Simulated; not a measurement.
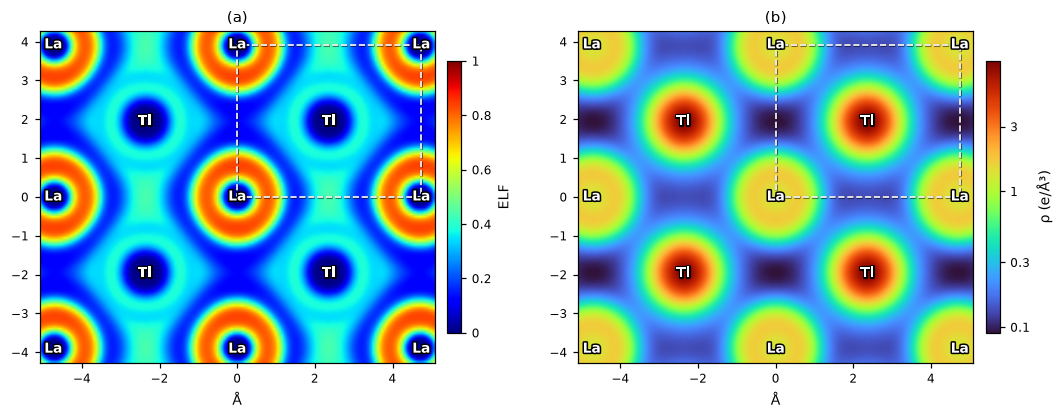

*LaTl. (a) ELF; (b) valence charge density (pseudo) on the (010) plane of the conventional cell.*

Space group Cmmm; a generated structure, not necessarily the stable one; built by placing these elements on a known structure type; changed on purpose from its base cell (engineering shear strain xy -0.0700, equal normal strain along x and y -0.1100); computed pressure about 20 GPa in this cell.

These are results of an electronic-structure code, DFT PBEsol, scalar-relativistic, plane waves, PAW, not measurements.

What do the fields say about this system?

The section cuts through La and Tl sites. La–Tl (3.08 Å): ρ is about 0.23 e/Å³ halfway; the ELF is about 0.20 at the midpoint; no shared electron pair shows on this line. Between the atoms the lowest density in this plane is 0.09 e/Å³. The features right at La lie inside the PAW spheres, where the map follows smoothed inner orbitals and isn't to be read closely.

Run time: the PBEsol single point behind this (2 atoms in its input) took 9.2 s (wall time) on 2 threads of Arm Neoverse V1, with a peak memory of 0.49 GiB. The host was shared, so the time is rough. The program was a development build.
